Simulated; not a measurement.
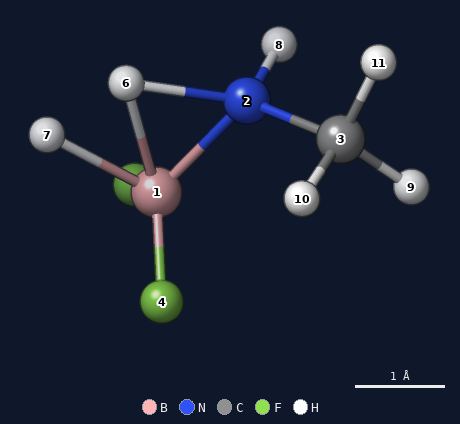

Starting structure of CH6BF2N. Style: ball-and-stick. Shown at a tilt.

The reaction that was planned forms B1–H7, N2–H6 and breaks B1–N2, H6–H7 (atoms numbered from 1 in input order).

Computed with RKS PBE0-D4/def2-SVP.

Input file:
```yaml
crystal:
  periodic: [false, false, false]
  atoms:
    - {symbol: B, position_ang: [-0.762800, 0.962900, 0.169700]}
    - {symbol: N, position_ang: [0.525300, 0.157100, -0.162600]}
    - {symbol: C, position_ang: [0.447300, -1.279900, -0.400800]}
    - {symbol: F, position_ang: [-1.874900, 0.253200, 0.369700]}
    - {symbol: F, position_ang: [-0.908600, 2.115000, -0.495500]}
    - {symbol: H, position_ang: [0.485900, 0.761400, 1.130100]}
    - {symbol: H, position_ang: [-0.299000, 1.377400, 1.588600]}
    - {symbol: H, position_ang: [1.117700, 0.605300, -0.851000]}
    - {symbol: H, position_ang: [0.020300, -1.513000, -1.380300]}
    - {symbol: H, position_ang: [-0.193200, -1.717300, 0.362400]}
    - {symbol: H, position_ang: [1.441800, -1.722000, -0.330400]}
basis:
  gaussian: {orbitals: def2-SVP}
hamiltonian: {xc: pbe0, dispersion: d4}
relax: {f_tol: 0.04, max_steps: 150, escape_saddle: false, constraints: [{distance: [0, 6]}, {distance: [1, 5]}, {distance: [0, 1]}, {distance: [5, 6]}]}
```

Run as
```bash
dft run in.yaml --threads 4 --pin off --events-out ev --progress --plain --max-ram 9574MiB
```

Question: Predict the outcome.

Answer: The atom that moves furthest after the best rigid fit is H6 (0.075 Å). Largest moves by element: H 0.075 Å, F 0.065 Å, N 0.052 Å, B 0.012 Å, C 0.004 Å. Near-neighbour distances that change, for instance: B1–H6 1.588 → 1.509 Å, C3–H10 1.088 → 1.099 Å, N2–C3 1.459 → 1.448 Å, B1–F4 1.334 → 1.344 Å. Bond angles that change, for instance: C3–N2–H8 110.9° → 115.3°, F4–B1–F5 116.2° → 118.8°. The energy falls by 0.052 eV in 3 geometry steps. Largest force component left free by the constraints: 0.58 eV/Å at the start, 0.038 eV/Å at the end. Cost: 7 s on 4 threads of Arm Neoverse V1 (shared host).

Final geometry:

```xyz
11

B    -0.7546    0.9716    0.1716
N     0.5111    0.1536   -0.2128
C     0.4501   -1.2811   -0.3986
F    -1.8599    0.2382    0.3858
F    -0.8742    2.1543   -0.4571
H     0.4324    0.7575    1.0783
H    -0.3113    1.3737    1.6006
H     1.1282    0.6487   -0.8529
H     0.0218   -1.5586   -1.3768
H    -0.1927   -1.7223    0.3760
H     1.4490   -1.7355   -0.3143
```

The end point in the same view:

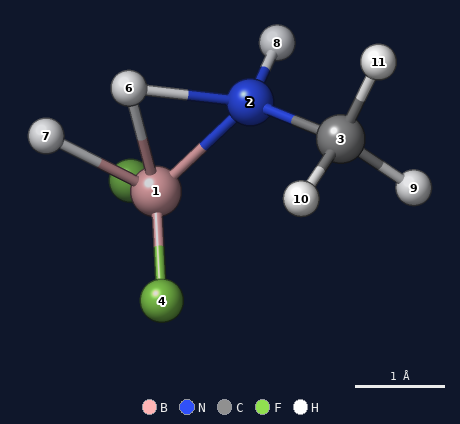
